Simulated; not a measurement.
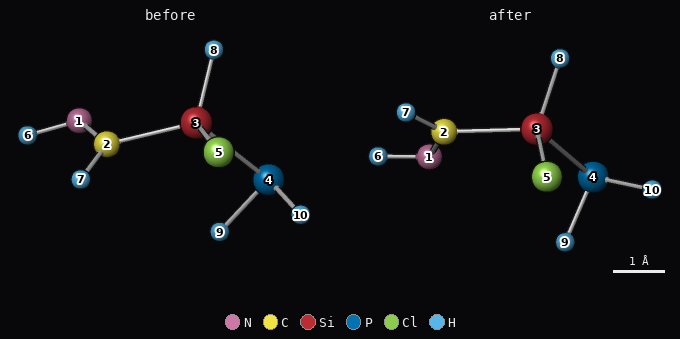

The structure of CH$_{5}$ClNPSi before (left) and after (right) a relaxation, at one scale.

A ball-and-stick model, seen from a free direction.

The run was meant to prepare an end point of a later path (inversion) calculation, from a guessed geometry; whether the relaxed structure still is that end point isn't judged here.

Theory: RKS PBE0-D4/6-31G* in the program.

The input:
```yaml
crystal:
  periodic: [false, false, false]
  atoms:
    - { symbol: "N", position_ang: [-1.8236, 0.873, 0.5864] }
    - { symbol: C, position_ang: [-0.6442, 0.7893, 0.9472] }
    - { symbol: Si, position_ang: [0.666, 0.25, -0.2557] }
    - { symbol: P, position_ang: [0.6428, -1.9313, -0.6071] }
    - { symbol: Cl, position_ang: [2.5467, 0.6357, 0.5478] }
    - { symbol: H, position_ang: [-2.4543, 1.2369, 1.3657] }
    - { symbol: H, position_ang: [-0.3101, 1.0024, 1.9908] }
    - { symbol: H, position_ang: [0.6883, 0.9625, -1.5612] }
    - { symbol: H, position_ang: [-0.07749, -2.20997, 0.62327] }
    - { symbol: H, position_ang: [1.87093, -2.23417, -0.13538] }
basis:
  gaussian: { orbitals: "6-31G*" }
hamiltonian:
  xc: pbe0
  dispersion: d4
relax:
  f_tol: 0.015
  max_steps: 40
output:
  orbitals: {}
```

Run as
```bash
dft run input.yaml --threads 2 --pin off --max-ram 3072MiB --backend cpu --events-out ev --progress --plain --runs-dir out
```

**Describe what moved and what it gained.**

The relaxation stopped without meeting its thresholds, so the last structure isn't shown to be converged. It used up its limit of 40 steps. The atom that moves furthest after the best rigid fit is H7 (1.36 Å). Largest moves by element: H 1.36 Å, N 0.74 Å, Cl 0.54 Å, P 0.43 Å, C 0.26 Å, Si 0.19 Å. Some distances before and after: P4–H10 1.350 → 1.424 Å, N1–H6 1.067 → 1.026 Å, N1–C2 1.236 → 1.274 Å, P4–H9 1.453 → 1.420 Å. Among the angles between lasting bonds that change: P4–Si3–Cl5 104.7° → 115.7°, C2–Si3–P4 112.5° → 106.9°, C2–Si3–H8 116.1° → 111.0°. Among other motions, groups turn about C2–Si3 by about 70°, Si3–P4 by about 40°. Over 36 accepted moves (39 points after the start) the energy falls by 38.0 kJ/mol. The largest force component goes from 3.6 to 0.033 eV/Å. The line search rejected the trial steps at points 8, 31, 34 of the run, counted from 0.

Time and hardware: the PBE0-D4/6-31G* relaxation behind this (10 atoms in its input) lasted 1.9 min of wall time on 2 threads of Intel Xeon Platinum 8488C (Sapphire Rapids), with a peak memory of 0.25 GiB. The host was shared, so the time is rough. The program was a development build.
